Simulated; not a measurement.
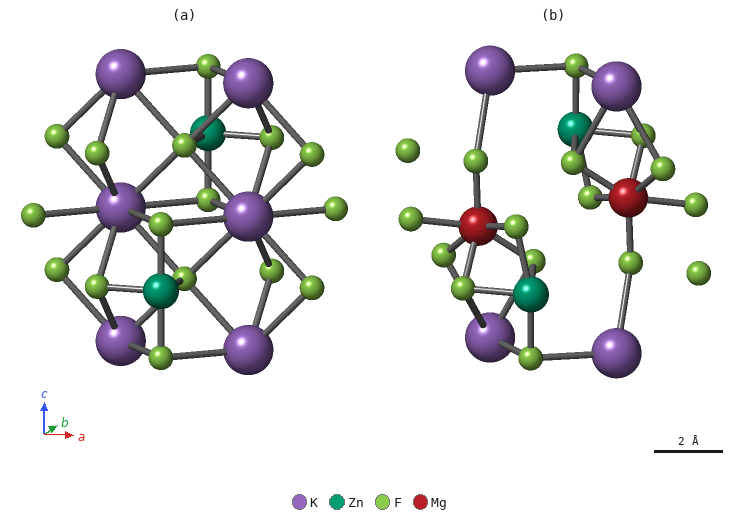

Left: perfect KZnF3. Right: the same region with a pair of point defects, after relaxing the atoms in a supercell of 40 sites. The picture is a ball-and-stick view of the atoms within 4.9 Å of one point, in a slice 4.2 Å thick across the line of sight, seen slightly off an axis.

All numbers below come from an electronic-structure code, DFT, PBEsol, PAW, plane waves. Settings: plane-wave cutoff 420 eV; k-point mesh 1 × 1 × 1; mesh shifted by (0.25, 0.25, 0.25); no spin polarisation. Fermi-Dirac smearing of 0.01 eV. The axes drawn are those of the host's conventional cell.

### What kind of defect was made?

Two potassium atoms are replaced by magnesium, the two sites 4.1 Å apart.

The charge state of the cell is 0.

### How does the lattice respond?

One site: in the host the K atom has 12 F at 2.87 Å; the Mg atom ends with 6 F at 2.02 to 2.13 Å. The other site: in the host the K atom has 12 F at 2.87 Å; the Mg atom ends with 6 F at 2.03 to 2.12 Å. Of the host's atoms, a fluorine atom moves furthest from its site, by 0.93 Å. The Mg atom itself moves about 1.05 Å from where it was put, the exact value depending on how a shift of the host is counted. The Mg atom itself moves about 1.05 Å from where it was put, the exact value depending on how a shift of the host is counted.

Limits of the set-up: the periodic images lie only 8.1 Å apart, so the values are limited by the cell's size.

The PBEsol relaxation behind this (40 atoms in its input) needed 26 s on 8 threads of Intel Xeon 6975P-C. Launch command: `dft run in.yaml --threads 8 --pin off --max-ram 13300MiB --runs-dir r --events-out ev --progress --plain`. The machine was shared with other jobs. The program was a development build.
